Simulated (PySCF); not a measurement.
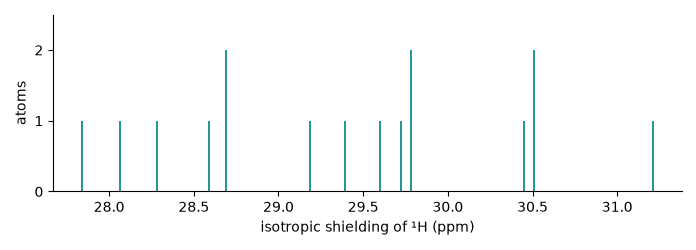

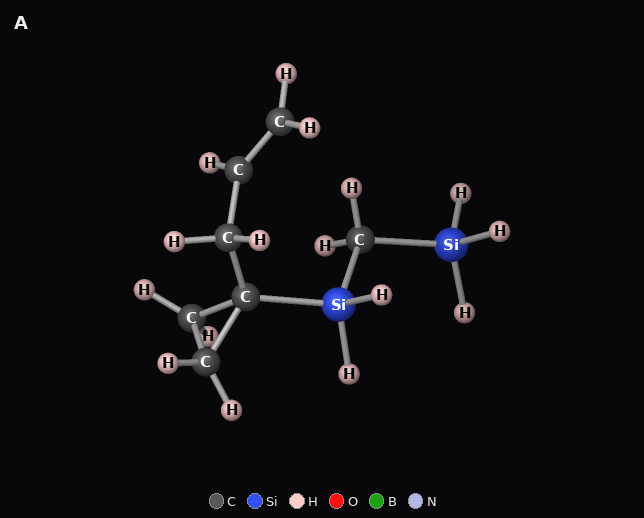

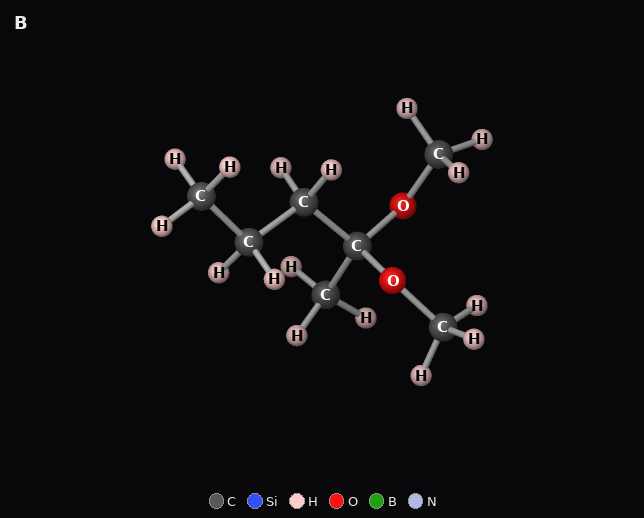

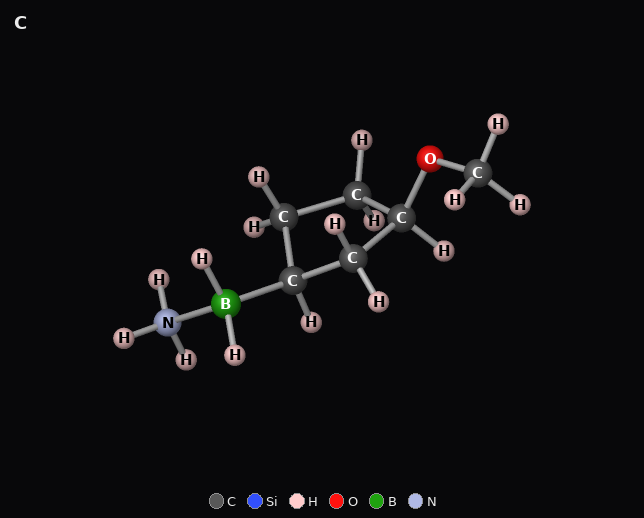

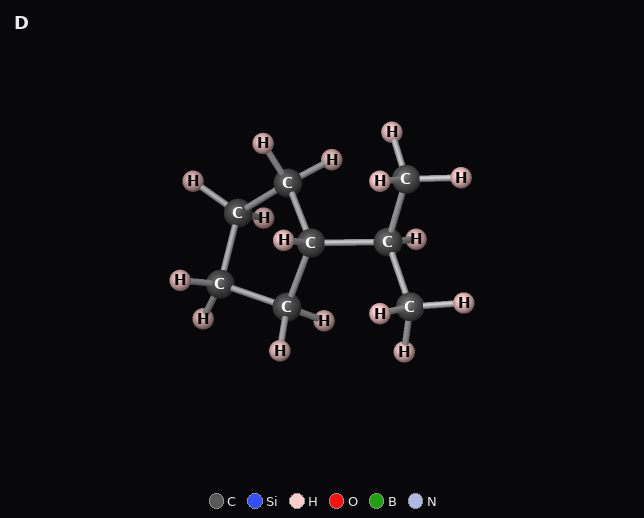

The sticks are computed shieldings of one of the molecules, for one fixed geometry (GFN2-xTB) with near-equal lines merged to their mean. Low shielding means a high chemical shift. Method: GIAO PBE0/pcSseg-1 NMR shielding, non-relativistic, gas phase (PySCF 2.14.0).

### Match the spectrum to a structure.

C, `CO[C@@H]1CC[C@H]([BH2-][NH3+])C1`. Its 16 H atoms give lines at 27.84, 28.06, 28.29, 28.59, 28.69 (2 atoms), 29.19, 29.40, 29.60, 29.72, 29.78 (2 atoms), 30.45, 30.51 (2 atoms), 31.21 ppm.

The geometry is semi-empirical. Around B, Si such bond lengths and angles can be off by a tenth of an ångström or more and by several degrees, and values that hang on the shape move with them.

Time and hardware: 4 timed runs behind this (PBE0/pcSseg-1 NMR shielding; inputs of 24 to 25 atoms) needed 38 to 63 s of wall time each, on one thread (processor not recorded).
